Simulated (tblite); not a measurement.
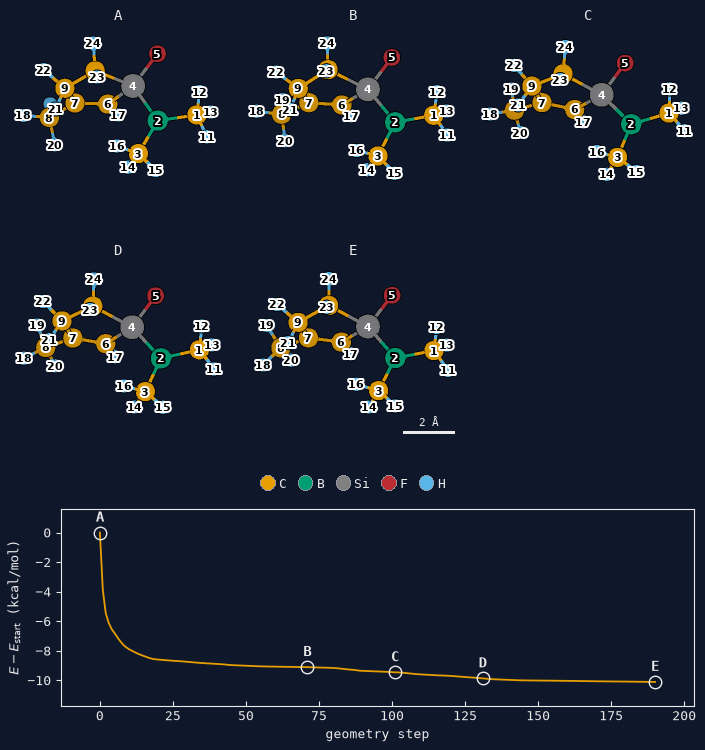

Frames of a relaxation of C7H14BFSi, marked on the history of the run. A ball-and-stick model, seen at a tilt.

Theory: GFN2-xTB geometry optimisation, gas phase (tblite 0.8.0). 

What happens along the run?

An H atom moves most after the best rigid fit: 1.13 Å. Largest moves by element: H 1.13 Å, C 0.34 Å, F 0.27 Å, Si 0.23 Å, B 0.21 Å. Among the contacts that change: C–Si 1.810 → 1.882 Å, C–Si 1.868 → 1.917 Å, B–C 1.600 → 1.571 Å, F–Si 1.678 → 1.650 Å. Among the angles between lasting bonds that change: B–Si–C 111.4° → 120.7°, B–Si–C 111.9° → 120.7°, F–Si–C 111.8° → 105.8°. Among other motions, torsion angles change about C–C by about 55°. After 190 geometry steps the energy has fallen by 10.1 kcal/mol. From step 0 to 71: an H atom moves most (0.35 Å), energy −9.11 kcal/mol. From step 71 to 101: an H atom moves most (0.54 Å), energy −0.35 kcal/mol. From step 101 to 131: an H atom moves most (0.40 Å), energy −0.41 kcal/mol. From step 131 to 190: an H atom moves most (0.34 Å), energy −0.24 kcal/mol.

```json
{"step": "0", "E − E(0), kcal/mol": "0.00"}
{"step": "1", "E − E(0), kcal/mol": "-3.87"}
{"step": "2", "E − E(0), kcal/mol": "-5.45"}
{"step": "3", "E − E(0), kcal/mol": "-6.10"}
{"step": "4", "E − E(0), kcal/mol": "-6.52"}
{"step": "5", "E − E(0), kcal/mol": "-6.80"}
{"step": "6", "E − E(0), kcal/mol": "-7.09"}
{"step": "7", "E − E(0), kcal/mol": "-7.36"}
{"step": "8", "E − E(0), kcal/mol": "-7.59"}
{"step": "9", "E − E(0), kcal/mol": "-7.76"}
{"step": "10", "E − E(0), kcal/mol": "-7.89"}
{"step": "19", "E − E(0), kcal/mol": "-8.58"}
{"step": "29", "E − E(0), kcal/mol": "-8.73"}
{"step": "38", "E − E(0), kcal/mol": "-8.86"}
{"step": "48", "E − E(0), kcal/mol": "-8.99"}
{"step": "57", "E − E(0), kcal/mol": "-9.06"}
{"step": "67", "E − E(0), kcal/mol": "-9.09"}
{"step": "76", "E − E(0), kcal/mol": "-9.13"}
{"step": "86", "E − E(0), kcal/mol": "-9.28"}
{"step": "95", "E − E(0), kcal/mol": "-9.39"}
{"step": "105", "E − E(0), kcal/mol": "-9.51"}
{"step": "114", "E − E(0), kcal/mol": "-9.64"}
{"step": "124", "E − E(0), kcal/mol": "-9.76"}
{"step": "133", "E − E(0), kcal/mol": "-9.91"}
{"step": "143", "E − E(0), kcal/mol": "-9.99"}
{"step": "152", "E − E(0), kcal/mol": "-10.02"}
{"step": "162", "E − E(0), kcal/mol": "-10.04"}
{"step": "171", "E − E(0), kcal/mol": "-10.06"}
{"step": "181", "E − E(0), kcal/mol": "-10.09"}
{"step": "190", "E − E(0), kcal/mol": "-10.11"}
```

Cost: the GFN2-xTB geometry optimisation behind this (24 atoms in its input) took 3.5 s of wall time on one thread of Arm Neoverse N1, with a peak memory of 0.18 GiB. The host was shared, so the time is rough.
